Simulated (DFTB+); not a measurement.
**DFTB2 run of [C3H7O2]+ (SMILES [H]/[O+]=C(\C)OC)**

What is the energy change on altering one bond length of [C3H7O2]+ at DFTB2? 

Program for the calculation: DFTB+ 25.1.

5 further runs of the same task are left out: 5 set aside as unsound or not needed.

### Step 1. The system as given

[C3H7O2]+: 12 atoms, total charge +1, spin state singlet. As SMILES, `[H]/[O+]=C(\C)OC`. The coordinates come from a GFN2-xTB relaxation. This is one conformer, not always the lowest.

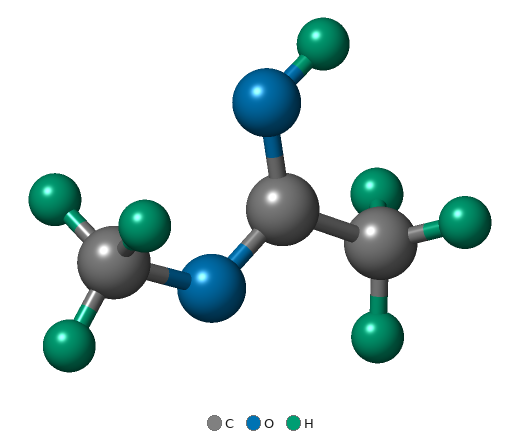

Viewed from a chosen angle; carbon grey, oxygen blue, hydrogen teal.

### Step 2. Energy and gradient at DFTB2

File mol.xyz:

```xyz
12

C     -1.730950     0.920470     0.203510
O     -0.874630    -0.149880    -0.219490
C      0.368870    -0.126950    -0.007190
C      1.176710    -1.266240    -0.473820
O      0.881330     0.889170     0.607970
H     -1.672070     1.049550     1.285140
H     -1.442370     1.852080    -0.285230
H     -2.737300     0.631930    -0.091940
H      1.695810    -1.736620     0.364210
H      1.943380    -0.930140    -1.175580
H      0.547910    -2.006680    -0.962770
H      1.843310     0.873310     0.755180
```

File dftb_in.hsd:

```
# DFTB2 energy and gradient
Geometry = xyzFormat {
  <<< "mol.xyz"
}
Hamiltonian = DFTB {
  SCC = Yes
  SlaterKosterFiles = Type2FileNames {
    Prefix = "slakos/"
    Separator = ""
    Suffix = ".spl"
    LowerCaseTypeName = Yes
  }
  MaxAngularMomentum {
    C = "p"
    O = "p"
    H = "s"
  }
  Charge = 1
  SCCTolerance = 1e-08
  MaxSCCIterations = 300
  Filling = Fermi {
    Temperature [K] = 300
  }
  SpinPolarisation = Colinear {
    UnpairedElectrons = 0
  }
  SpinConstants {
    ShellResolvedSpin = No
    C = -0.023
    O = -0.028
    H = -0.072
  }
}
Analysis {
  PrintForces = Yes
}
Options {
  WriteResultsTag = Yes
}
InputVersion = 25.1
```

On the command line:

```sh
$ dftb+ > dftb.out
```

The log of the run:

```text
|  DFTB+ development version (commit: a23bfb2)

Reading input file 'dftb_in.hsd'
Parser version: 14

--------------------------------------------------------------------------------
Reading SK-files:
./slakos/cc.spl
./slakos/co.spl
./slakos/ch.spl
./slakos/oo.spl
./slakos/oh.spl
./slakos/hh.spl
Done.

Processed input in HSD format written to 'dftb_pin.hsd'

[... 2 lines left out ...]
WARNING!
-> Dipole printed for a charged system : origin dependent quantity
[... 36 lines left out ...]
--------------------------------------------------------------------------------

***  Geometry step: 0

 iSCC Total electronic   Diff electronic      SCC error
    1   -0.14492410E+02    0.00000000E+00    0.56803423E+00
    2   -0.14499484E+02   -0.14492410E+02    0.21519262E+00
    3   -0.14512621E+02   -0.70737716E-02    0.11817198E+00
[... 10 lines of this table left out ...]
   14   -0.14518829E+02   -0.38369308E-12    0.11718073E-08

Total Energy:                      -14.1556724663 H         -385.1954 eV
Extrapolated to 0K:                -14.1556724663 H         -385.1954 eV
Total Mermin free energy:          -14.1556724663 H         -385.1954 eV
Force related energy:              -14.1556724663 H         -385.1954 eV

--------------------------------------------------------------------------------
--------------------------------------------------------------------------------
--------------------------------------------------------------------------------
Missing                                +       0.01 (100.0%)       0.01 (100.0%)
Total                                  =       0.01 (100.0%)       0.01 (100.0%)
--------------------------------------------------------------------------------
```

detailed.out:

```text
Fermi distribution function

Calculation with static geometry

********************************************************************************
 iSCC Total electronic   Diff electronic      SCC error
   14   -0.14518829E+02   -0.38369308E-12    0.11718073E-08
********************************************************************************

 Total charge:     1.00000000

 Atomic gross charges (e)
 Atom           Charge
    1       0.00461059
    2      -0.11717993
    3       0.57793061
    4      -0.28433243
    5      -0.28041161
    6       0.09921829
    7       0.09970369
    8       0.11460416
    9       0.13921132
   10       0.13921362
   11       0.14132278
   12       0.36610889

[... 134 lines left out ...]
Band energy:                       -10.7117498988 H         -291.4815 eV
[... 7 lines left out ...]
Band energy:                       -10.7117498988 H         -291.4815 eV
[... 5 lines left out ...]
Energy H0:                         -14.6409880397 H         -398.4016 eV
Energy SCC:                          0.1221589978 H            3.3241 eV
Energy SPIN:                         0.0000000000 H            0.0000 eV
Total Electronic energy:           -14.5188290419 H         -395.0774 eV
Repulsive energy:                    0.3631565756 H            9.8820 eV
Total energy:                      -14.1556724663 H         -385.1954 eV
Extrapolated to 0:                 -14.1556724663 H         -385.1954 eV
Total Mermin free energy:          -14.1556724663 H         -385.1954 eV
Force related energy:              -14.1556724663 H         -385.1954 eV

Non-constrained calculation

SCC converged

Total Forces
    1     -0.007757535472      0.011901908347      0.004980712028
    2     -0.014626215614     -0.015925105048     -0.010722160996
    3      0.019182065162     -0.005508111475      0.000235780926
[... 8 lines of this table left out ...]
   12      0.007328752275     -0.002749443783     -0.000254179428

Maximal derivative component:        0.191821E-01 au

Warning: dipole moment is not defined absolutely!
Dipole moment:    0.68307434    0.16109020    0.19414996 au
Dipole moment:    1.73620193    0.40945049    0.49348002 Debye
```

It took 0.06 s on 1 thread of Intel Xeon 6975P-C (Granite Rapids), shared host.

### Step 3. The distorted shape at the same level

File dftb_in.hsd:

```
Geometry = GenFormat {
  12 C
  C O H
     1  1     -2.725788      0.902125      0.033664
     2  2     -1.869468     -0.168225     -0.389336
     3  1      0.368870     -0.126950     -0.007190
     4  1      1.176710     -1.266240     -0.473820
     5  2      0.881330      0.889170      0.607970
     6  3     -2.666908      1.031205      1.115294
     7  3     -2.437208      1.833735     -0.455076
     8  3     -3.732138      0.613585     -0.261786
     9  3      1.695810     -1.736620      0.364210
    10  3      1.943380     -0.930140     -1.175580
    11  3      0.547910     -2.006680     -0.962770
    12  3      1.843310      0.873310      0.755180
}
Hamiltonian = DFTB {
  SCC = Yes
  SlaterKosterFiles = Type2FileNames {
    Prefix = "slakos/"
    Separator = ""
    Suffix = ".spl"
    LowerCaseTypeName = Yes
  }
  MaxAngularMomentum = {
    C = "p"
    O = "p"
    H = "s"
  }
  Charge = 1
  SCCTolerance = 1e-08
  MaxSCCIterations = 300
  Filling = Fermi {
    Temperature [K] = 300
  }
  SpinPolarisation = Colinear {
    UnpairedElectrons = 0
  }
  SpinConstants = {
    ShellResolvedSpin = No
    C = -0.023
    O = -0.028
    H = -0.072
  }
}
Analysis = {
  PrintForces = Yes
}
Options = {
  WriteResultsTag = Yes
}
InputVersion = 25.1
```

On the command line:

```sh
$ dftb+ > run.log
```

The log of the run:

```text
|  DFTB+ development version (commit: a23bfb2)

Reading input file 'dftb_in.hsd'
Parser version: 14

--------------------------------------------------------------------------------
Reading SK-files:
./slakos/cc.spl
./slakos/co.spl
./slakos/ch.spl
./slakos/oo.spl
./slakos/oh.spl
./slakos/hh.spl
Done.

Processed input in HSD format written to 'dftb_pin.hsd'

[... 2 lines left out ...]
WARNING!
-> Dipole printed for a charged system : origin dependent quantity
[... 40 lines left out ...]
 iSCC Total electronic   Diff electronic      SCC error
    1   -0.13954385E+02    0.00000000E+00    0.69064937E+00
    2   -0.11713669E+02   -0.13954385E+02    0.20014851E+01
    3   -0.14075113E+02    0.22407158E+01    0.40442841E+00
[... 14 lines of this table left out ...]
   18   -0.14237157E+02   -0.50803806E-12    0.84301752E-08

Total Energy:                      -13.9925210210 H         -380.7559 eV
Extrapolated to 0K:                -13.9925210213 H         -380.7559 eV
Total Mermin free energy:          -13.9925210216 H         -380.7559 eV
Force related energy:              -13.9925210216 H         -380.7559 eV

--------------------------------------------------------------------------------
--------------------------------------------------------------------------------
SCC                                    +       0.01 ( 87.4%)       0.01 ( 90.9%)
--------------------------------------------------------------------------------
Missing                                +       0.00 ( 12.6%)       0.00 (  9.1%)
Total                                  =       0.01 (100.0%)       0.01 (100.0%)
--------------------------------------------------------------------------------
```

detailed.out:

```text
Fermi distribution function

Calculation with static geometry

********************************************************************************
 iSCC Total electronic   Diff electronic      SCC error
   18   -0.14237157E+02   -0.50803806E-12    0.84301752E-08
********************************************************************************

 Total charge:     1.00000000

 Atomic gross charges (e)
 Atom           Charge
    1       0.03746931
    2      -0.18345750
    3       0.32868433
    4      -0.20555398
    5      -0.14122316
    6       0.08803853
    7       0.08699982
    8       0.17069959
    9       0.15061940
   10       0.15068072
   11       0.14235667
   12       0.37468629

[... 134 lines left out ...]
Band energy:                       -10.1463793475 H         -276.0970 eV
[... 7 lines left out ...]
Band energy:                       -10.1463793475 H         -276.0970 eV
[... 5 lines left out ...]
Energy H0:                         -14.3544068759 H         -390.6033 eV
Energy SCC:                          0.1172498451 H            3.1905 eV
Energy SPIN:                         0.0000000000 H            0.0000 eV
Total Electronic energy:           -14.2371570308 H         -387.4128 eV
Repulsive energy:                    0.2446360098 H            6.6569 eV
Total energy:                      -13.9925210210 H         -380.7559 eV
Extrapolated to 0:                 -13.9925210213 H         -380.7559 eV
Total Mermin free energy:          -13.9925210216 H         -380.7559 eV
Force related energy:              -13.9925210216 H         -380.7559 eV

Non-constrained calculation

SCC converged

Total Forces
    1      0.045242242463     -0.012612645096     -0.000244550968
    2      0.037565314467      0.010464001589      0.011952128894
    3     -0.031978385963      0.044796204580      0.018242513281
[... 8 lines of this table left out ...]
   12      0.014825078384      0.000048576412      0.002420737386

Maximal derivative component:        0.452422E-01 au

Warning: dipole moment is not defined absolutely!
Dipole moment:    0.43226796    0.28825165    0.22561466 au
Dipole moment:    1.09871564    0.73266268    0.57345531 Debye
```

It took 0.06 s on 1 thread of Intel Xeon 6975P-C (Granite Rapids), shared host.

### Step 4. Results

Level: DFTB2.

| quantity | value |
| --- | --- |
| first shape: total energy | -14.15567 Eh |
| first shape: HOMO energy | -13.91 eV |
| first shape: LUMO energy | -8.06 eV |
| first shape: HOMO–LUMO gap | 5.85 eV |
| first shape: largest force on an atom | 1.241 eV/Å |
| distorted shape: total energy | -13.99252 Eh |
| distorted shape: HOMO energy | -11.67 eV |
| distorted shape: LUMO energy | -10.71 eV |
| distorted shape: HOMO–LUMO gap | 0.96 eV |
| distorted shape: largest force on an atom | 3.390 eV/Å |
| energy change with the O2–C3 bond stretched from 1.262 to 2.271 Å | 4.440 eV |

In words: With the O2–C3 bond stretched from 1.262 to 2.271 Å the energy rises by 4.44 eV (428 kJ/mol). The first shape isn't relaxed at this level, so the change isn't measured from a minimum. The largest force (first shape) is 1.24 eV/Å: the shape isn't a stationary point for this species at this level. Mulliken charges (first shape) run from -0.28 on C4 to +0.58 on C3.
